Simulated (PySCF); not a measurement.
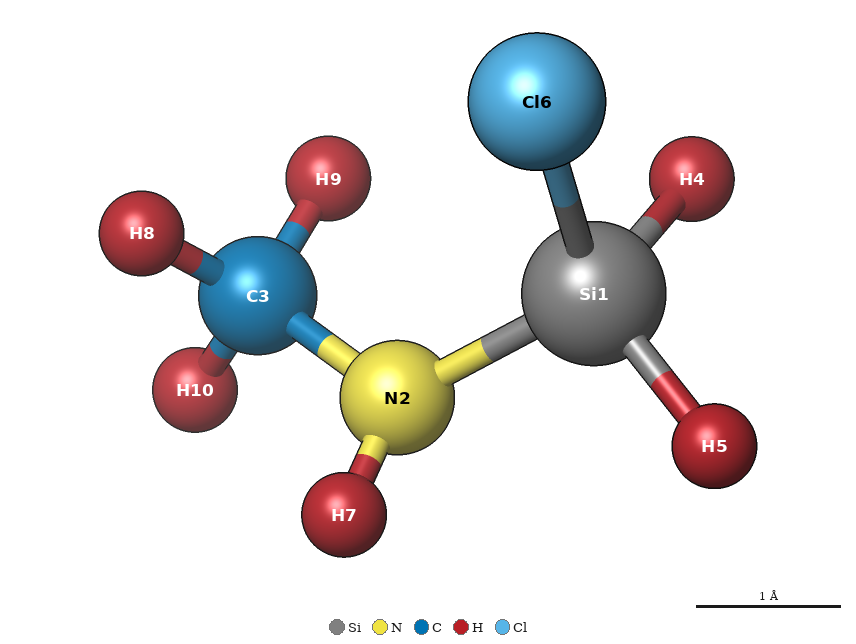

Orthographic view with a scale bar. The computed structure is the end point of a PBE0-D4/def2-TZVP optimisation. No frequency run is at hand to confirm it as a minimum.

Give an XYZ file in the frame of the picture: x to the right, y up, z towards the viewer, origin at the mean of the atomic positions.

```xyz
10
CH6ClNSi
Si   1.21   0.07   0.65
N   -0.16  -0.66  -0.04
C   -1.13   0.05  -0.84
H    1.90   0.87  -0.39
H    2.06  -1.00   1.23
Cl   0.82   1.41   2.18
H   -0.53  -1.48   0.42
H   -1.95   0.49  -0.24
H   -0.64   0.87  -1.37
H   -1.57  -0.61  -1.59
```

Cost: the PBE0-D4/def2-TZVP run behind this (10 atoms in its input) took 7.8 min of wall time on 4 threads of Intel Xeon at 2.5 GHz. The host was shared with other jobs.
